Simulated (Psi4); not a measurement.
Single-point calculation, with input and output: SnH₂ClO₂F

SnH₂ClO₂F, computed with PBE0/def2-TZVP, RKS, core potentials def2 (Psi4 1.11).

The geometry comes from this level: PBE0-D4/def2-TZVP.

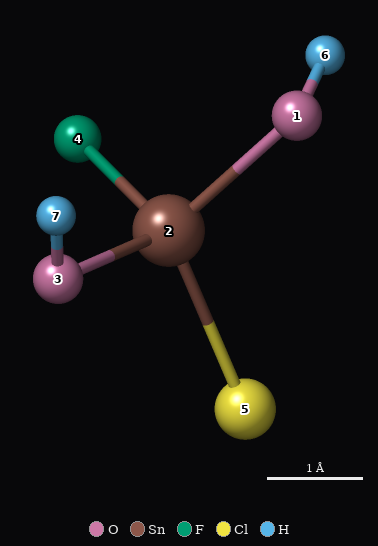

Figure 1. The input geometry (ball-and-stick view, seen at a tilt; atoms are numbered from 1 in the order of the input). Sticks mark near contacts. Bond lengths as drawn: Cl–Sn 2.28 Å, F–Sn 1.90 Å, H–O 0.96 Å and O–Sn 1.93 Å.

Summary:

| quantity | value |
| --- | --- |
| outcome | converged |
| total energy | −925.839029 hartree |
| basis functions | 192 |
| HOMO | −9.71 eV |
| LUMO | −2.41 eV |
| dipole moment | 1.95 D |
| hardware | 1 thread of AMD EPYC (Zen 5), 16 GiB of memory available, shared host |
| wall time | 7.2 s |
| peak memory | 0.93 GiB |

Input (calc.inp):
```
memory 1.6 GB

molecule {
  0 1
  O     -1.202700     0.265400     1.070600
  Sn     0.105700     0.137100    -0.348100
  O      1.749700    -0.555400     0.380100
  F     -0.622700    -1.059600    -1.637000
  Cl     0.535300     2.091100    -1.441600
  H     -2.105300     0.140800     0.762000
  H      1.601300    -1.087200     1.168300
  units angstrom
  symmetry c1
}

set basis def2-TZVP
set scf_type df
set scf_initial_accelerator none

energy("pbe0")
```

Command:
```bash
psi4 -i calc.inp -o calc.out -n 1
```

Log:
```
Psi4 1.11 release

   => Loading Basis Set <=

    Name: DEF2-TZVP
    Role: ORBITAL
    Keyword: BASIS

    !!!  WARNING: ECP capability is in beta. Please check occupations closely.  !!!

         ---------------------------------------------------------
                                   SCF
                              RKS Reference
                        1 Threads,   1525 MiB Core
         ---------------------------------------------------------

  ==> Geometry <==

    Molecular point group: c1
    Full point group: C1

    Geometry (in Angstrom), charge = 0, multiplicity = 1:

       Center              X                  Y                   Z               Mass
    ------------   -----------------  -----------------  -----------------  -----------------
         O           -1.336450892797    -0.041702538838     1.542519388711    15.994914619570
         SN          -0.028050892797    -0.170002538838     0.123819388711   119.902201630000
         O            1.615949107203    -0.862502538838     0.852019388711    15.994914619570
         F           -0.756450892797    -1.366702538838    -1.165080611289    18.998403162730
         CL           0.401549107203     1.783997461162    -0.969680611289    34.968852682000
         H           -2.239050892797    -0.166302538838     1.233919388711     1.007825032230
         H            1.467549107203    -1.394302538838     1.640219388711     1.007825032230

  Running in c1 symmetry.

  Rotational constants: A =      0.09683  B =      0.05995  C =      0.05809 [cm^-1]
  Rotational constants: A =   2903.02199  B =   1797.14987  C =   1741.54126 [MHz]
  Nuclear repulsion =  366.949026500328330

  Charge       = 0
  Multiplicity = 1
  Electrons    = 66
  Nalpha       = 33
  Nbeta        = 33

  ==> Algorithm <==

  SCF Algorithm Type is DF.
  DIIS enabled.
  MOM disabled.
  Fractional occupation disabled.
  Guess Type is SAD.
  Energy threshold   = 1.00e-06
  Density threshold  = 1.00e-06
  Integral threshold = 1.00e-12

  ==> Primary Basis <==

  Basis Set: DEF2-TZVP
    Blend: DEF2-TZVP
    Number of shells: 70
    Number of basis functions: 192
    Number of Cartesian functions: 221
    Spherical Harmonics?: true
    Max angular momentum: 3

  Core potential: DEF2-TZVP
    Number of shells: 4
    Number of ECP primitives: 18
    Number of ECP core electrons: 28
    Max angular momentum: 3

  ==> DFT Potential <==

   => LibXC <=

    Version 7.1.2

   => Composite Functional: PBE0 <=

    PBE0 Hyb-GGA Exchange-Correlation Functional

    Deriv               =              1
    GGA                 =           TRUE
    Meta                =          FALSE

    Exchange Hybrid     =           TRUE
    MP2 Hybrid          =          FALSE

   => Exchange Functionals <=

    0.7500   Perdew, Burke & Ernzerhof

   => Exact (HF) Exchange <=

    0.2500               HF

   => Correlation Functionals <=

    1.0000   Perdew, Burke & Ernzerhof

   => LibXC Density Thresholds  <==

    XC_HYB_GGA_XC_PBEH:  1.00E-15

   => Molecular Quadrature <=

    Radial Scheme          =       TREUTLER
    Pruning Scheme         =           NONE
    Nuclear Scheme         =       TREUTLER

    Blocking Scheme        =         OCTREE
    BS radius alpha        =              1
    Pruning alpha          =              1
    Radial Points          =             75
    Spherical Points       =            302
    Total Points           =         152007
    Total Blocks           =           1204
    Max Points             =            256
    Max Functions          =            178
    Weights Tolerance      =       1.00E-15

   => Loading Basis Set <=

    Name: (DEF2-TZVP AUX)
    Role: JKFIT
    Keyword: DF_BASIS_SCF

  ==> Integral Setup <==

  DFHelper Memory: AOs need 0.169 GiB; user supplied 0.578 GiB.
  SCF_SUBTYPE=INCORE selected. In-core MEM_DF algorithm will be used.
  Using in-core AOs.

  ==> MemDFJK: Density-Fitted J/K Matrices <==

    J tasked:                   Yes
    K tasked:                   Yes
    wK tasked:                   No
    Memory [MiB]:               591
    Algorithm:                 Core
    Schwarz Cutoff:           1E-12
    Mask sparsity (%):       6.7057
    Fitting Condition:        1E-10

   => Auxiliary Basis Set <=

  Basis Set: (DEF2-TZVP AUX)
    Blend: DEF2-UNIVERSAL-JKFIT
    Number of shells: 171
    Number of basis functions: 613
    Number of Cartesian functions: 783
    Spherical Harmonics?: true
    Max angular momentum: 5

  Cached 100.0% of DFT collocation blocks in 0.540 [GiB].

  Minimum eigenvalue in the overlap matrix is 2.7129296325E-03.
  Reciprocal condition number of the overlap matrix is 5.1132724107E-04.
    Using symmetric orthogonalization.

  ==> Pre-Iterations <==

  SCF Guess: Superposition of Atomic Densities via on-the-fly atomic UHF (no occupation information).

 WARNING: Atomic UHF is not converging! Try casting from a smaller basis or call Rob at CCMST.
   -------------------------
    Irrep   Nso     Nmo
   -------------------------
     A        192     192
   -------------------------
    Total     192     192
   -------------------------

  ==> Iterations <==

                           Total Energy        Delta E     RMS |[F,P]|

   @DF-RKS iter SAD:  -924.00057248130815   -9.24001e+02   0.00000e+00
   @DF-RKS iter   1:  -925.35954125760202   -1.35897e+00   6.04374e-03 DIIS
   @DF-RKS iter   2:  -924.66823821831451    6.91303e-01   9.06840e-03 DIIS
   @DF-RKS iter   3:  -925.81065159112495   -1.14241e+00   1.45972e-03 DIIS
   @DF-RKS iter   4:  -925.83751609184503   -2.68645e-02   3.54109e-04 DIIS
   @DF-RKS iter   5:  -925.83844151208757   -9.25420e-04   2.23200e-04 DIIS
   @DF-RKS iter   6:  -925.83901020073506   -5.68689e-04   3.67212e-05 DIIS
   @DF-RKS iter   7:  -925.83902690110938   -1.67004e-05   1.12246e-05 DIIS
   @DF-RKS iter   8:  -925.83902894579603   -2.04469e-06   2.22541e-06 DIIS
   @DF-RKS iter   9:  -925.83902901328463   -6.74886e-08   9.79395e-07 DIIS
  Energy and wave function converged.

  ==> Post-Iterations <==

   Electrons on quadrature grid:
      Ntotal   =   65.9999867480 ; deviation = -1.325e-05

    Orbital Energies [Eh]
    ---------------------

    Doubly Occupied:

       1A   -101.721633     2A    -24.747070     3A    -19.237334
       4A    -19.237287     5A     -9.547926     6A     -7.280381
       7A     -7.274427     8A     -7.274391     9A     -5.210519
      10A     -3.545482    11A     -3.544195    12A     -3.542912
      13A     -1.204264    14A     -1.136317    15A     -1.125296
      16A     -1.109024    17A     -1.108695    18A     -1.095439
      19A     -1.025740    20A     -1.007177    21A     -0.853460
      22A     -0.582733    23A     -0.525254    24A     -0.492186
      25A     -0.444326    26A     -0.431576    27A     -0.421899
      28A     -0.397233    29A     -0.386386    30A     -0.367337
      31A     -0.363115    32A     -0.358111    33A     -0.357010

    Virtual:

      34A     -0.088561    35A      0.011707    36A      0.019415
      37A      0.027772    38A      0.078881    39A      0.093514
      40A      0.111527    41A      0.127992    42A      0.141505
      43A      0.202642    44A      0.225296    45A      0.235105
      46A      0.239301    47A      0.265913    48A      0.281502
      49A      0.345474    50A      0.362868    51A      0.371019
      52A      0.406081    53A      0.423924    54A      0.446697
      55A      0.461385    56A      0.477423    57A      0.484510
      58A      0.501908    59A      0.510011    60A      0.527399
      61A      0.556599    62A      0.580193    63A      0.610354
      64A      0.627136    65A      0.643253    66A      0.672727
      67A      0.681019    68A      0.691070    69A      0.726116
      70A      0.753376    71A      0.798191    72A      0.819815
      73A      0.831238    74A      0.847219    75A      0.896835
      76A      0.917561    77A      0.958034    78A      0.958663
      79A      1.002534    80A      1.018009    81A      1.063653
      82A      1.094297    83A      1.104434    84A      1.174525
      85A      1.216401    86A      1.281290    87A      1.304400
      88A      1.314946    89A      1.486371    90A      1.543039
      91A      1.640455    92A      1.648158    93A      1.740234
      94A      1.755145    95A      1.763823    96A      1.791635
      97A      1.805045    98A      1.872365    99A      1.879164
     100A      1.904886   101A      1.968139   102A      2.001878
     103A      2.028172   104A      2.050391   105A      2.066883
     106A      2.068736   107A      2.073573   108A      2.076956
     109A      2.083916   110A      2.111714   111A      2.119729
     112A      2.136493   113A      2.163078   114A      2.191377
     115A      2.232966   116A      2.244392   117A      2.252119
     118A      2.273404   119A      2.307126   120A      2.322220
     121A      2.354697   122A      2.447027   123A      2.465411
     124A      2.519774   125A      2.527204   126A      2.556954
     127A      2.579863   128A      2.645260   129A      2.663508
     130A      2.672104   131A      2.714926   132A      2.732746
     133A      2.744358   134A      2.851587   135A      2.915140
     136A      3.132325   137A      3.285902   138A      3.314803
     139A      3.342338   140A      3.517904   141A      3.754466
     142A      3.783859   143A      3.962491   144A      4.061142
     145A      5.104454   146A      5.110167   147A      5.123799
     148A      5.133547   149A      5.168054   150A      5.174575
     151A      5.200497   152A      5.212603   153A      5.387188
     154A      5.391718   155A      5.422366   156A      5.434159
     157A      6.165197   158A      6.169262   159A      6.336287
     160A      6.348374   161A      6.436559   162A      6.451062
     163A      6.462806   164A      6.482667   165A      6.726295
     166A      6.750370   167A      6.899381   168A      6.902336
     169A      6.904836   170A      6.905114   171A      6.916985
     172A      6.923642   173A      6.928678   174A      6.976824
     175A      6.979461   176A      8.329103   177A      8.335079
     178A      8.484103   179A      8.489009   180A      8.735989
     181A     10.745282   182A     10.752460   183A     10.952035
     184A     24.987206   185A     36.613758   186A     36.934404
     187A     36.997780   188A     37.024571   189A     43.469510
     190A     43.538583   191A     56.980610   192A    113.670696

    Final Occupation by Irrep:
              A
    DOCC [    33 ]
    NA   [    33 ]
    NB   [    33 ]

  @DF-RKS Final Energy:  -925.83902901328463

   => Energetics <=

    Nuclear Repulsion Energy =            366.9490265003283298
    One-Electron Energy =               -2091.7503856736102534
    Two-Electron Energy =                 855.4416308041879802
    DFT Exchange-Correlation Energy =     -56.4793006441905874
    Empirical Dispersion Energy =           0.0000000000000000
    VV10 Nonlocal Energy =                  0.0000000000000000
    Total Energy =                       -925.8390290132846303

Computation Completed

Properties will be evaluated at   0.000000,   0.000000,   0.000000 [a0]

Properties computed using the SCF density matrix

 Multipole Moments:

 ------------------------------------------------------------------------------------
     Multipole            Electronic (a.u.)      Nuclear  (a.u.)        Total (a.u.)
 ------------------------------------------------------------------------------------

 L = 1.  Multiply by 2.5417464519 to convert [e a0] to [Debye]
 Dipole X            :         -2.0637055            1.6358246           -0.4278810
 Dipole Y            :        -10.5005290           10.3808938           -0.1196351
 Dipole Z            :          4.8130737           -4.1872936            0.6257801
 Magnitude           :                                                    0.7674604

 ------------------------------------------------------------------------------------

	total time  =          6 seconds =       0.10 minutes

    Psi4 run time: 0:00:06.47
```

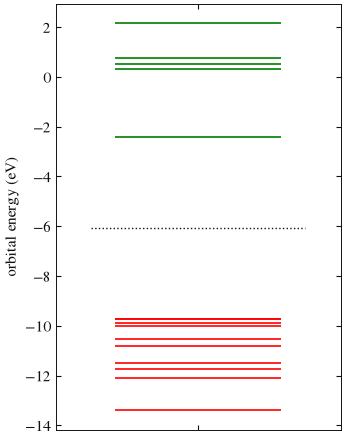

Figure 2. Orbital energies near the frontier; the dotted line parts filled from empty levels, and levels within 0.02 eV of each other stand side by side. Highest filled −9.71 eV, lowest empty −2.41 eV, 7.30 eV apart.
